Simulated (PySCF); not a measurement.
# C$_{3}$H$_{11}$BN$_{2}$O$_{2}$: what the fields show

```xyz
19

N     0.9613   -1.1236    0.2990
C     1.6057    0.1854    0.3556
C     0.9076    1.0367   -0.6960
C    -0.5916    0.8623   -0.4040
N    -0.9099    1.6405    0.7997
B    -0.8507   -0.7323   -0.1876
O    -0.9807   -1.4846   -1.3643
O    -1.5902   -1.0894    0.9438
H     1.3047   -1.6719   -0.4820
H     1.0458   -1.6438    1.1638
H     1.3973    0.6221    1.3321
H     2.6887    0.1212    0.2007
H     1.2097    2.0797   -0.6159
H     1.1311    0.6650   -1.6958
H    -1.1609    1.2163   -1.2742
H    -1.5840    1.1304    1.3572
H    -1.3168    2.5366    0.5559
H    -1.3698   -2.3495   -1.2348
H    -1.9071   -1.9920    0.9394
```

Geometry: GFN2-xTB.

Method: PBE0/pcSseg-1, SCF density, gas phase, non-relativistic (PySCF).

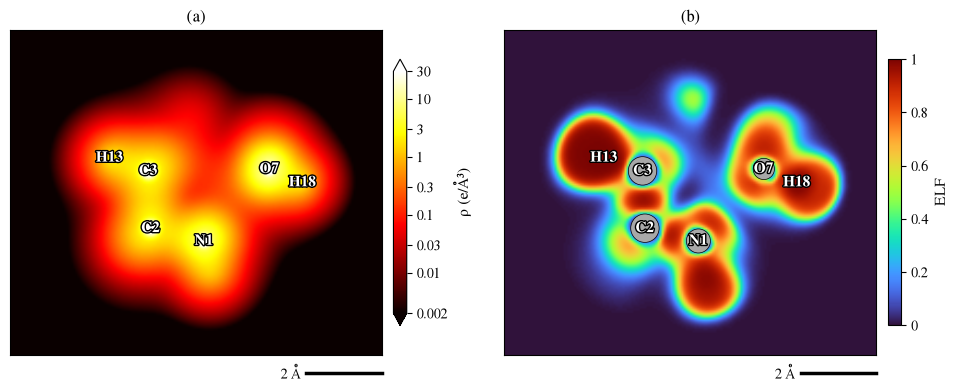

Figure 1. (a) electron density; (b) electron localisation function on the plane of atoms N1, C2 and C3. Grey discs cover the atomic cores in the ELF map.

Read the bonding off the picture.

Answer.
- Atoms in the plane: N, C, O and H.
- C–N (1.46 Å): ρ is about 1.9 e/Å³ halfway; the ELF peaks at about 0.95 between the atoms, as expected for a covalent bond.
- C–C (1.52 Å): ρ is about 1.7 e/Å³ halfway; the ELF peaks at about 0.95 between the atoms: a covalent bond.
- O–H (0.96 Å): ρ at the midpoint is about 3.7 e/Å³; the ELF climbs to about 1 towards the hydrogen, as it does in any bond to H (a covalent bond by its length).
- C–H (1.09 Å): ρ is about 2 e/Å³ halfway; the ELF climbs to about 1 towards the hydrogen (an ordinary covalent bond to hydrogen).
- The ELF also peaks beside O7, away from the bonds: lone-pair regions.

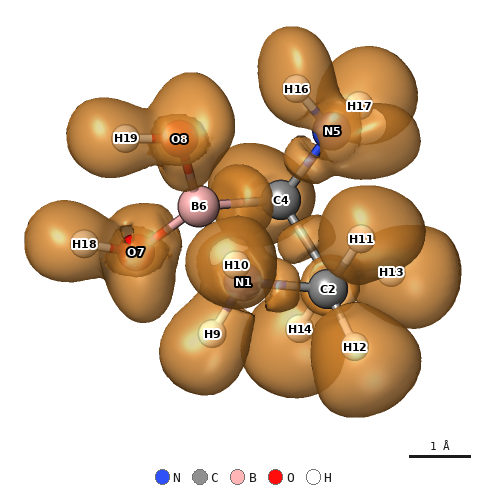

Figure 2. Isosurface of the ELF at 0.75 (orange), seen at a tilt. Core shells and regions of very low density are left out.

What do the ELF domains correspond to?

Answer. At this value the surface marks out one region between bonded B–C atoms (shared pairs), two regions between bonded C–C atoms (shared pairs), five regions around hydrogen nuclei, two joined regions spread over several atoms (H, N), in which their bonds and any lone pairs are merged and two joined regions spread over several atoms (H, O), in which their bonds and any lone pairs are merged. Profiles from the grid: B–O (1.40 Å): the ELF peaks at about 0.90 between the atoms; a shared but strongly polarised pair.

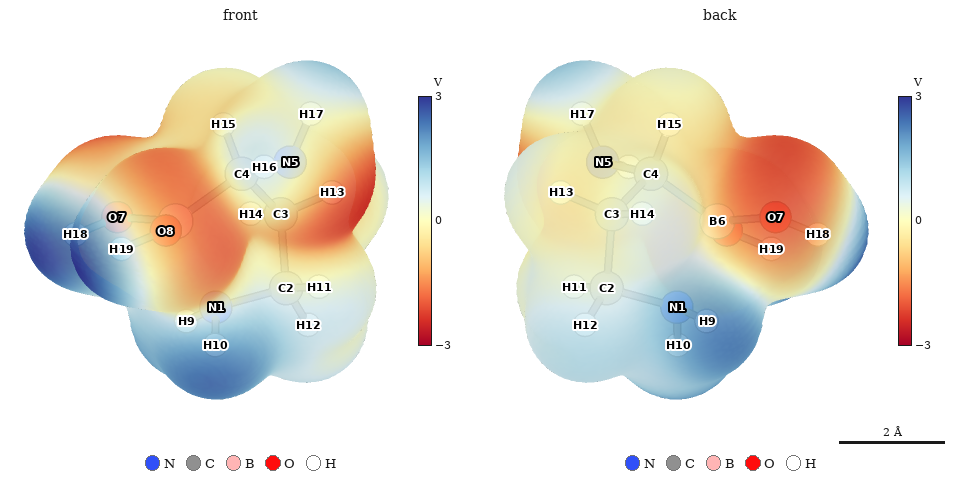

Figure 3. The electrostatic potential painted on the density surface at 0.004 e/bohr³, seen from the front and from behind; red is negative and blue positive.

Describe the electrostatic potential map.

Answer. The most negative region (about −2.3 V) lies over N5, the most positive (about +2.9 V) over H18 and H19. N5 is a likely acceptor of a hydrogen bond.

How polar is the molecule by this calculation?

Answer. Its dipole moment is 3.33 D.

The PBE0/pcSseg-1 NMR shielding run behind this (19 atoms in its input) needed 55 s on one thread of Arm Neoverse N1, with a peak memory of 0.86 GiB. The host was shared with other jobs, which can slow a run.
